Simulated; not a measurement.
# Atomic motion in the optical modes of KYSe₂

KYSe₂, tetragonal, space group I4̄2d (No. 122), with a = 7.608 Å and c = 10.557 Å. Drawn are three of the zone-centre modes. The arrows give direction and relative size of each atom's displacement. Modes computed with PBE by linear response (a plane-wave cutoff of 420 eV and 4 × 4 × 4 k-points), at the computed lattice constants.

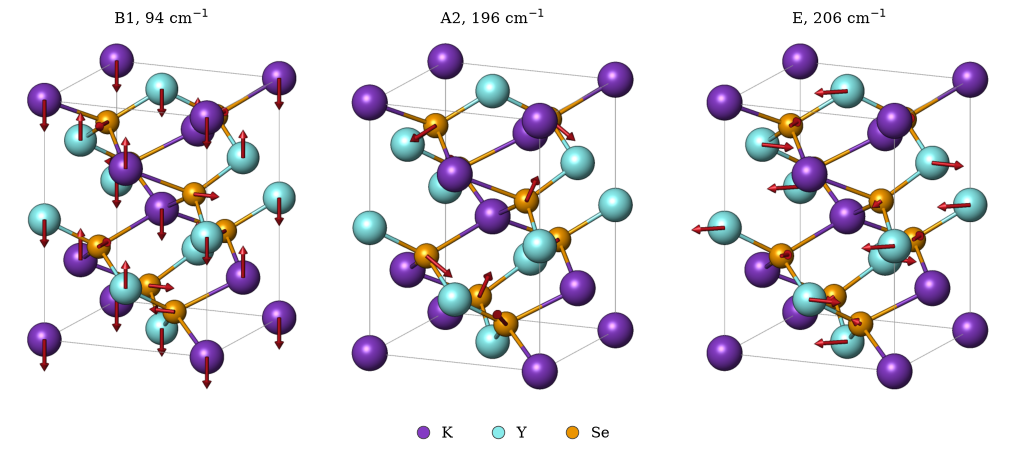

- The B1 mode at 94 cm⁻¹: Se has 51 % of the kinetic energy. It absorbs no infrared light.
- The A2 mode at 196 cm⁻¹: the K atoms and the Y atoms stay at rest and the Se atoms move. It absorbs no infrared light.
- The E mode at 206 cm⁻¹ is twofold, so the motion can also point elsewhere; in it Y has 70 % of the kinetic energy. It absorbs infrared light.

This is a hypothetical crystal: its structure was drawn up for calculations, not measured.

Measured cost: 3.6 min on 4 threads of AMD EPYC 9R45 (Zen 5), shared host (DFPT phonons, PBE, KYSe2, 8 atoms, k-mesh 4×4×4, cutoff 420 eV).
